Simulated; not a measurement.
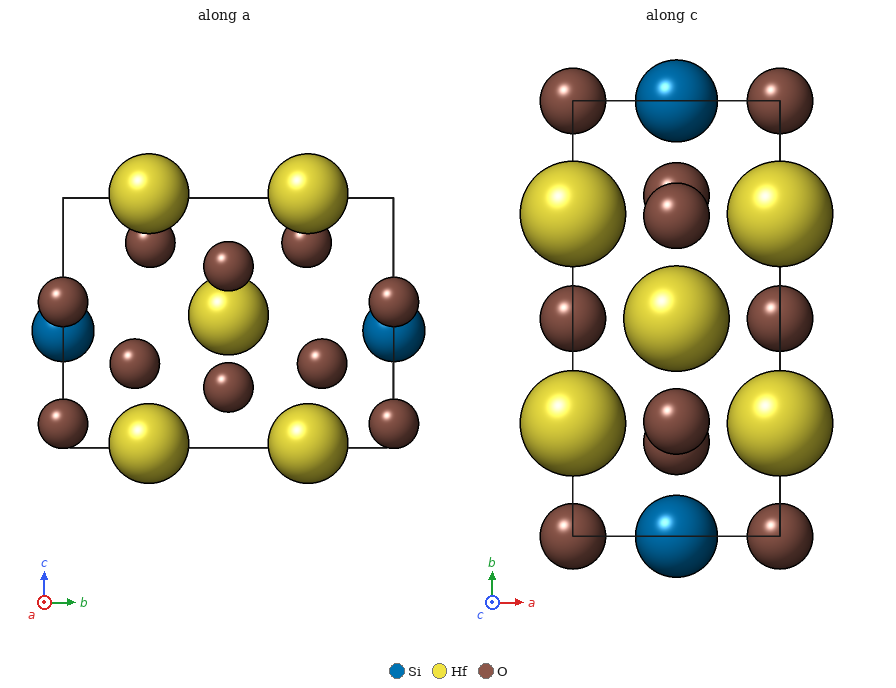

The figure gives a spheres-only picture of the atoms, viewed along the a axis and along the c axis. The edges of the simulation cell are marked.

Input
```yaml
crystal:
  lattice:
    - [3.3915122355, 0.0, 0.0]
    - [0.0, 7.1299542974, 0.0]
    - [0.0, 0.0, 5.3838194108]
  atoms:
    - { symbol: Si, position: [0.5, 0.0, 0.4689023286] }
    - { symbol: Hf, position: [0.0, 0.7405320279, 0.0172158404] }
    - { symbol: O, position: [0.5, 0.783047536, 0.3369489489] }
    - { symbol: O, position: [0.0, 0.0, 0.0960839234] }
    - { symbol: O, position: [0.0, 0.0, 0.5839474426] }
    - { symbol: O, position: [0.5, 0.7362077147, 0.8211704703] }
    - { symbol: Hf, position: [0.5, 0.5, 0.5314804262] }
    - { symbol: Hf, position: [0.0, 0.2594679721, 0.0172158404] }
    - { symbol: O, position: [0.5, 0.216952464, 0.3369489489] }
    - { symbol: O, position: [0.0, 0.5, 0.2419620218] }
    - { symbol: O, position: [0.0, 0.5, 0.726953338] }
    - { symbol: O, position: [0.5, 0.2637922853, 0.8211704703] }
kpoints:
  mp_grid: { grid: [6, 4, 4] }
hamiltonian:
  xc: r2scan
scf:
  occupations: { method: fixed }
dielectric: {}
```

The calculation: DFT, r2SCAN, plane waves, PAW, with 500 eV cutoff, a 6×4×4 sampling of the Brillouin zone, no spin polarisation.

### Does it come out as a metal, or with a gap?

An insulator at this level, with a gap of 3.61 eV, direct.

### Give the high-frequency dielectric constant.

ε∞ averages 4.4.

The cell started as a structure type filled with these elements by a generator (whether the compound takes this form wasn't checked). Earlier steps of the study may have refined or changed the cell and positions. A calculation with the program used it as input.

Time and hardware: the run behind this (12 atoms in its input) took 85 s on one NVIDIA H100 GPU, with 2 threads of AMD EPYC 7R13 (Zen 3). The host was shared, and the program was a development build.
